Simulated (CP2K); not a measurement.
# C2H5AlCl (SMILES C[CH2][Al][Cl]): AM1

What is the energy difference between two shapes of C2H5AlCl at AM1? 

The results are computed with CP2K 2026.2.

1 further run of the same task is left out (set aside as unsound or not needed).

### 1 Starting point

C2H5AlCl has 9 atoms, charge 0, and is taken as a doublet. As SMILES, `C[CH2][Al][Cl]`. Geometry: a GFN2-xTB relaxation, a rough one for these elements and not checked as a minimum. This is one conformer, not always the lowest.

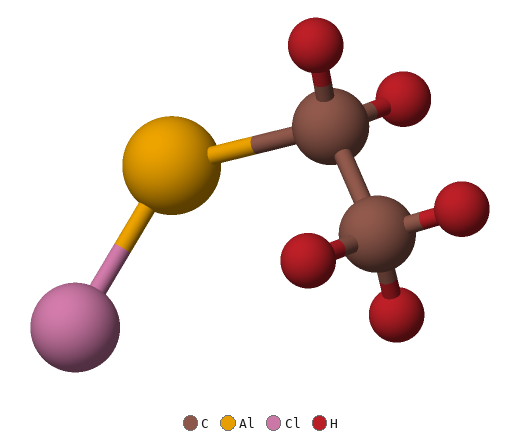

Viewed from a chosen angle; carbon brown, aluminium amber, chlorine pink, hydrogen red.

### 2 Energy and forces at AM1

File calc.inp:

```
&GLOBAL
 PROJECT_NAME calc
 RUN_TYPE ENERGY_FORCE
 PRINT_LEVEL MEDIUM
&END GLOBAL

&FORCE_EVAL
 METHOD QUICKSTEP
 &DFT
  MULTIPLICITY 2
  SPIN_POLARIZED T
  &QS
   METHOD AM1
   EPS_DEFAULT 1.0E-10
   &SE
    &COULOMB
     CUTOFF [angstrom] 50
     RC_RANGE [angstrom] 0
    &END COULOMB
    &EXCHANGE
     CUTOFF [angstrom] 50
     RC_RANGE [angstrom] 0
    &END EXCHANGE
   &END SE
  &END QS
  # cluster boundary conditions
  &POISSON
   PERIODIC NONE
   POISSON_SOLVER ANALYTIC
  &END POISSON
  &SCF
   SCF_GUESS ATOMIC
   EPS_SCF 1.0E-06
   MAX_SCF 150
   ADDED_MOS 8
   &DIAGONALIZATION
    ALGORITHM STANDARD
   &END DIAGONALIZATION
   &MIXING
    METHOD DIRECT_P_MIXING
    ALPHA 0.4
   &END MIXING
  &END SCF
  # extra output
  &PRINT
   &MOMENTS
    PERIODIC F
    REFERENCE COM
    MAX_MOMENT 1
   &END MOMENTS
   &MO ON
    ENERGIES T
    OCCUPATION_NUMBERS T
    NDIGITS 6
    &EACH
     QS_SCF 0
    &END EACH
    ADD_LAST NUMERIC
   &END MO
   &HIRSHFELD OFF
   &END HIRSHFELD
  &END PRINT
 &END DFT
 # structure
 &SUBSYS
  # vacuum box
  &CELL
   ABC 14.4 15.7 16
   PERIODIC NONE
  &END CELL
  &COORD
   C     -0.115680     0.984530     0.036600
   C     -0.233210    -0.398940     0.684810
   Al     0.357920    -1.934040    -0.538230
   Cl     1.157220    -1.673370    -2.404360
   H     -0.728690     1.043110    -0.861920
   H     -0.439970     1.768180     0.722660
   H      0.915030     1.189390    -0.250760
   H      0.359810    -0.415930     1.609620
   H     -1.272420    -0.562940     1.001580
  &END COORD
  &TOPOLOGY
   &CENTER_COORDINATES
   &END CENTER_COORDINATES
  &END TOPOLOGY
 &END SUBSYS
 &PRINT
  &FORCES ON
  &END FORCES
 &END PRINT
&END FORCE_EVAL
```

Launch:

```
$ OMP_NUM_THREADS=1 cp2k.psmp calc.inp > calc.out
```

The log of the run:

```text
CP2K| version string:                                       CP2K version 2026.2
[...]
 GLOBAL| Method name                                                        CP2K
[...]
 GLOBAL| Run type                                                   ENERGY_FORCE
[...]
                             - Atoms:                                          9
[...]
                             - Spherical basis functions:                     21
[...]
 Number of electrons:                                                         12
[...]
     1 P_Mix/Diag. 0.40E+00    0.0     0.58168577       -22.3721830171 -2.24E+01
[...]
    18 DIIS/Diag.  0.28E-06    0.0     0.00000067       -27.5182530220 -1.38E-11
  *** SCF run converged in    18 steps ***
  Core-core repulsion energy [eV]:                           1141.37649287353338
  Core Hamiltonian energy [eV]:                             -1182.70287357808161
  Two-electron integral energy [eV]:                        -1414.96673067654228
  Electronic energy [eV]:                                   -1890.18623891635275
  Total energy [eV]:                                         -748.80974604281937
  Atomic reference energy [eV]:                               748.05487092822034
  Heat of formation [kcal/mol]:                               -17.40783506654079
[...]
 SE_DIPOLE| Moment [Debye]          0.54403304      -0.23874359      -1.23737289
 SE_DIPOLE| Derivative [a.u.]       0.00000000       0.00000000       0.00000000
 ENERGY| Total FORCE_EVAL ( QS ) energy [hartree]            -27.518253021978502
 FORCES| Atomic forces [hartree/bohr]
 FORCES|   Atom     x               y               z               |f|
 FORCES|      1  1.60480662E-04 -4.04760761E-02  9.65458013E-03   4.16118902E-02
 FORCES|      2  9.58165774E-03  7.17328347E-03 -2.81434748E-02   3.05829909E-02
 FORCES|      3 -3.82065207E-04  3.52233767E-02 -2.19058918E-03   3.52934968E-02
 FORCES|      4 -1.10795526E-02 -3.99233823E-03  2.59001145E-02   2.84519100E-02
 FORCES|      5 -1.25843596E-02  2.29603622E-04 -1.59602014E-02   2.03260142E-02
 FORCES|      6 -6.29888358E-03  1.13339189E-02  1.40945229E-02   1.91517422E-02
 FORCES|      7  1.96227817E-02  3.06967114E-03 -3.99725387E-03   2.02596762E-02
 FORCES|      8  1.09796549E-02 -5.44235175E-03  4.20009124E-03   1.29542572E-02
 FORCES|      9 -9.99971401E-03 -7.11908767E-03 -3.55778961E-03   1.27802017E-02
 FORCES| Sum     1.66533454E-16  6.24500451E-16 -8.18789481E-16
 FORCES| Total atomic force                                       1.04314449E-15
[...]
```

It took 1.2 s on 1 thread of AMD EPYC 7R43 (Zen 3), shared host; peak memory 0.18 GiB.

### 3 The distorted shape at the same level

File run.inp:

```
&FORCE_EVAL
   METHOD QS
   &DFT
      CHARGE 0
      MULTIPLICITY 2
      LSD T
      &QS
         METHOD AM1
         EPS_DEFAULT 1.0E-10
         &SE
            &COULOMB
               CUTOFF [angstrom] 50
               RC_RANGE [angstrom] 0
            &END COULOMB
            &EXCHANGE
               CUTOFF [angstrom] 50
               RC_RANGE [angstrom] 0
            &END EXCHANGE
         &END SE
      &END QS
      &POISSON
         PERIODIC NONE
         POISSON_SOLVER ANALYTIC
      &END POISSON
      ! SCF settings
      &SCF
         SCF_GUESS ATOMIC
         EPS_SCF 1.0E-06
         MAX_SCF 150
         ADDED_MOS 8
         &DIAGONALIZATION
            ALGORITHM STANDARD
         &END DIAGONALIZATION
         &MIXING
            METHOD DIRECT_P_MIXING
            ALPHA 0.4
         &END MIXING
      &END SCF
      ! extra output
      &PRINT
         &MOMENTS
            PERIODIC F
            REFERENCE COM
            MAX_MOMENT 1
         &END MOMENTS
         &MO ON
            ENERGIES T
            OCCUPATION_NUMBERS T
            NDIGITS 6
            &EACH
               QS_SCF 0
            &END EACH
            ADD_LAST NUMERIC
         &END MO
         &HIRSHFELD OFF
         &END HIRSHFELD
      &END PRINT
   &END DFT
   &SUBSYS
      &CELL
         ABC [angstrom] 14.4 15.7 16
         PERIODIC NONE
      &END CELL
      &COORD
         C     -0.112647     0.943422     0.058047
         C     -0.219274    -0.404062     0.668327
         Al     0.317657    -1.943712    -0.516094
         Cl     1.151339    -1.666743    -2.370298
         H     -0.758128     1.080531    -0.836422
         H     -0.473562     1.746451     0.750431
         H      0.941619     1.166182    -0.253792
         H      0.384312    -0.414132     1.617683
         H     -1.269837    -0.586030     0.976203
      &END COORD
      &TOPOLOGY
         &CENTER_COORDINATES
         &END CENTER_COORDINATES
      &END TOPOLOGY
   &END SUBSYS
   &PRINT
      &FORCES ON
      &END FORCES
   &END PRINT
&END FORCE_EVAL

&GLOBAL
   PROJECT_NAME run
   RUN_TYPE ENERGY_FORCE
   PRINT_LEVEL MEDIUM
&END GLOBAL
```

Launch:

```
$ OMP_NUM_THREADS=1 cp2k.psmp -i run.inp > run.out 2>&1
```

The log of the run:

```text
CP2K| version string:                                       CP2K version 2026.2
[...]
 GLOBAL| Method name                                                        CP2K
[...]
 GLOBAL| Run type                                                   ENERGY_FORCE
[...]
                             - Atoms:                                          9
[...]
                             - Spherical basis functions:                     21
[...]
 Number of electrons:                                                         12
[...]
     1 P_Mix/Diag. 0.40E+00    0.0     0.57830954       -22.3948890693 -2.24E+01
[...]
    19 DIIS/Diag.  0.14E-06    0.0     0.00000073       -27.5224301844 -1.23E-11
  *** SCF run converged in    19 steps ***
  Core-core repulsion energy [eV]:                           1146.25603571054285
  Core Hamiltonian energy [eV]:                             -1182.49885182786420
  Two-electron integral energy [eV]:                        -1425.36119258944086
  Electronic energy [eV]:                                   -1895.17944812258452
  Total energy [eV]:                                         -748.92341241204190
  Atomic reference energy [eV]:                               748.05487092822034
  Heat of formation [kcal/mol]:                               -20.02904401855187
[...]
 SE_DIPOLE| Moment [Debye]          0.61062910      -0.19193499      -1.31111866
 SE_DIPOLE| Derivative [a.u.]       0.00000000       0.00000000       0.00000000
 ENERGY| Total FORCE_EVAL ( QS ) energy [hartree]            -27.522430184366957
 FORCES| Atomic forces [hartree/bohr]
 FORCES|   Atom     x               y               z               |f|
 FORCES|      1  4.57116556E-03  7.27802332E-03 -1.05450718E-02   1.36038126E-02
 FORCES|      2  8.17218704E-03 -2.32822306E-02 -5.65578217E-03   2.53147146E-02
 FORCES|      3  1.15852352E-03  3.93255344E-02 -6.07548288E-05   3.93426426E-02
 FORCES|      4 -1.09415816E-02 -4.75393160E-03  2.42573769E-02   2.70321736E-02
 FORCES|      5 -2.47929466E-03 -5.06335236E-03 -6.86526330E-03   8.88348352E-03
 FORCES|      6  4.32367760E-03 -1.27041549E-03  5.59771133E-03   7.18627272E-03
 FORCES|      7 -1.80185332E-03  9.69053618E-04  2.51315590E-03   3.24063156E-03
 FORCES|      8  1.36778007E-03 -7.04946168E-03 -7.37958493E-03   1.02967959E-02
 FORCES|      9 -4.37060422E-03 -6.15321957E-03 -1.86178706E-03   7.77370847E-03
 FORCES| Sum     3.74700271E-16 -2.91433544E-16  7.35522754E-16
 FORCES| Total atomic force                                       8.75401351E-16
[...]
```

Run time: 1.2 s. Hardware: 1 thread of AMD EPYC 7R43 (Zen 3), shared host; peak memory 0.18 GiB.

### 4 Results

At AM1:

| quantity | value |
| --- | --- |
| first shape: total energy | -27.51825 Eh |
| first shape: dipole moment | 1.37 D |
| first shape: HOMO energy (highest over α and β) | -8.22 eV |
| first shape: LUMO energy (lowest over α and β) | -1.48 eV |
| first shape: heat of formation at this unrelaxed shape | -17.4 kcal/mol |
| first shape: largest force on an atom | 2.140 eV/Å |
| distorted shape: total energy | -27.52243 Eh |
| distorted shape: dipole moment | 1.46 D |
| distorted shape: HOMO energy (highest over α and β) | -8.26 eV |
| distorted shape: LUMO energy (lowest over α and β) | -1.51 eV |
| distorted shape: heat of formation at this unrelaxed shape | -20.0 kcal/mol |
| distorted shape: largest force on an atom | 2.023 eV/Å |
| energy change with the atoms displaced | -0.114 eV |

**Reading.** With the atoms displaced the energy falls by 0.11 eV (2.6 kcal/mol). The first shape isn't relaxed at this level, so the change isn't measured from a minimum. The largest force (first shape) is 2.14 eV/Å: the shape isn't a stationary point for this species at this level.
